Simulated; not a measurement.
## Electronic structure of C3H10OSi in real space

```xyz
15

Si    0.1289    0.3343   -0.4076
H     1.3266    0.3024   -1.2883
O     0.6155    0.0939    1.1538
C     1.3694   -1.0139    1.5646
H     2.2783   -1.1242    0.9719
C    -1.0489   -1.0111   -0.9634
C    -0.6788    2.0125   -0.4605
H     0.7965   -1.9388    1.4926
H     1.6541   -0.8702    2.6022
H    -1.9549   -1.0143   -0.3602
H    -0.6000   -2.0001   -0.8931
H    -1.3409   -0.8604   -2.0016
H    -1.5527    2.0425    0.1867
H     0.0081    2.7866   -0.1275
H    -1.0014    2.2609   -1.4699
```

Method: RKS BHLYP-D4/6-31G* in the program.

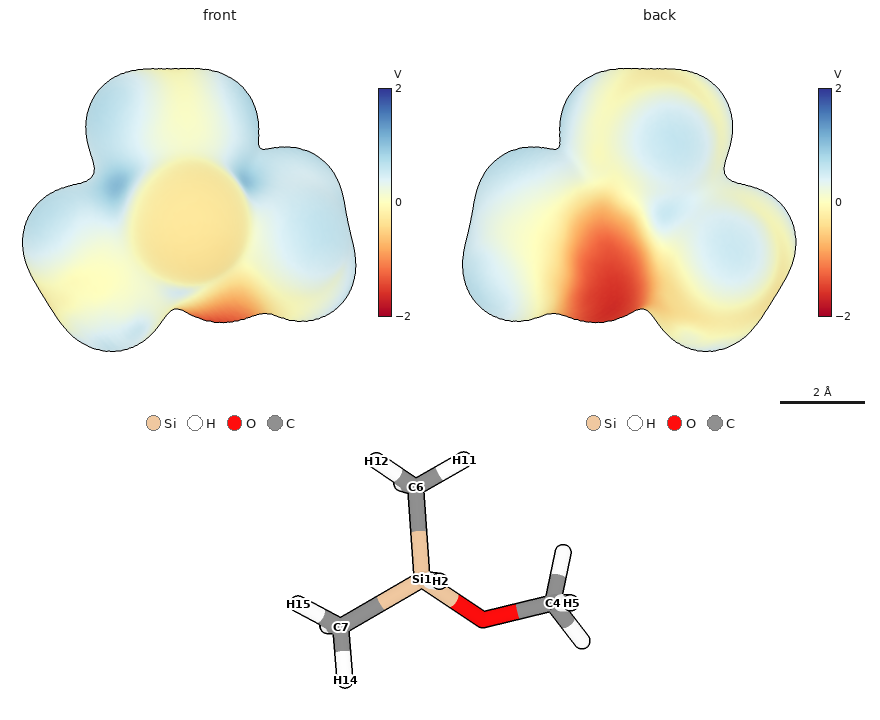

Figure 1. The molecular electrostatic potential painted on the density surface at 0.002 e/bohr³, seen from the front and from behind; red is negative and blue positive. The bare structure is drawn below in the same view.

> Describe the electrostatic potential map.

The most negative region (about −1.6 V) lies over O3, the most positive (about +0.9 V) over Si1. O3 is a likely acceptor of a hydrogen bond.

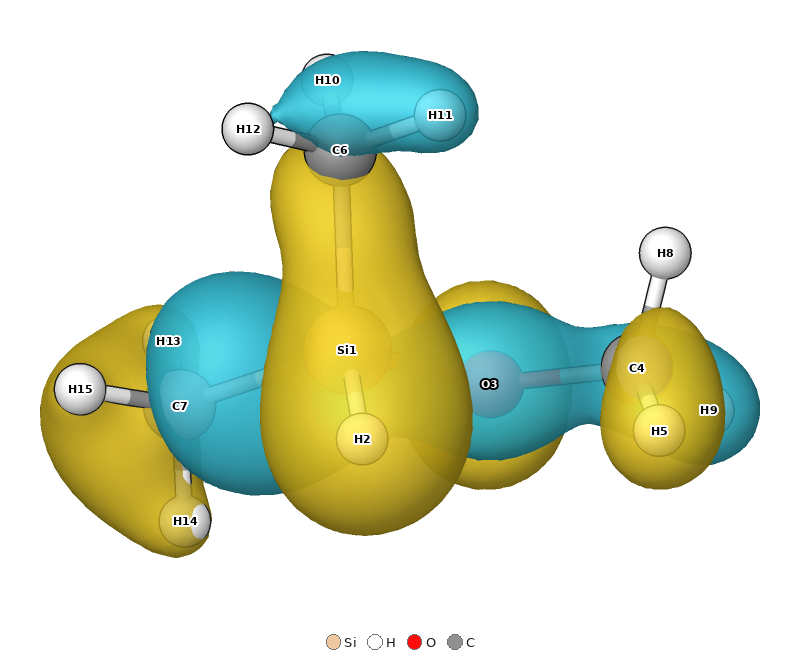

Figure 2. The HOMO−1 at ±0.1 Å⁻³ᐟ² (yellow and cyan are the two phases), seen at a tilt.

> Where does this orbital lie, and at what energy?

It lies mainly on O3 (about 25 %), C7 (about 20 %), Si1 (about 20 %) and H2 (about 10 %). Its energy is −9.58 eV.

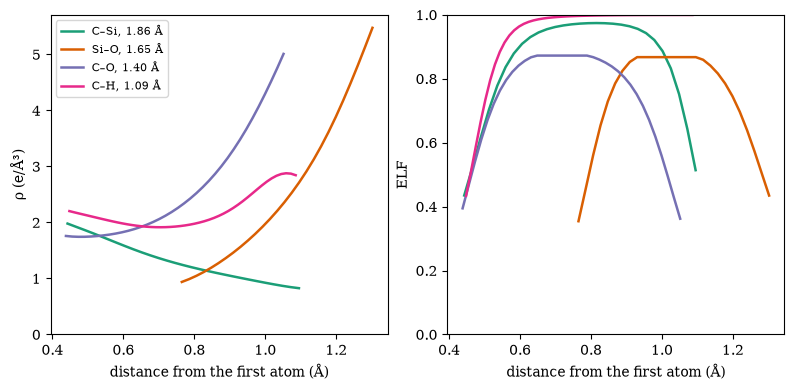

Figure 3. Electron density and electron localisation function along straight lines between neighbouring atoms. The curves leave out the atomic cores.

> What can be read from the curves?

C–Si (1.86 Å): ρ is about 1 e/Å³ halfway; the ELF peaks at about 1 between the atoms, as expected for a covalent bond.
Si–O (1.65 Å): ρ is about 1.1 e/Å³ halfway; the ELF peaks at about 0.85 between the atoms, as expected for a polar covalent bond.
C–O (1.40 Å): the density is about 2.1 e/Å³ at the midpoint, with its minimum of 1.7 e/Å³ about 0.5 Å from C; the ELF peaks at about 0.85 between the atoms (a shared but strongly polarised pair).
C–H (1.09 Å): ρ is about 2.1 e/Å³ halfway; the ELF climbs to about 1 towards the hydrogen, as it does in any bond to H: a covalent bond by its length.

Time and hardware: the BHLYP-D4/6-31G* relaxation behind this (15 atoms in its input) took 44 s on 2 threads of AMD EPYC 7R43 (Zen 3), with a peak memory of 0.23 GiB. The command was `dft run input.yaml --threads 2 --pin off --max-ram 3072MiB --backend cpu --events-out ev --progress --plain --runs-dir out`. The host was shared, so the time is rough. The program was a development build.
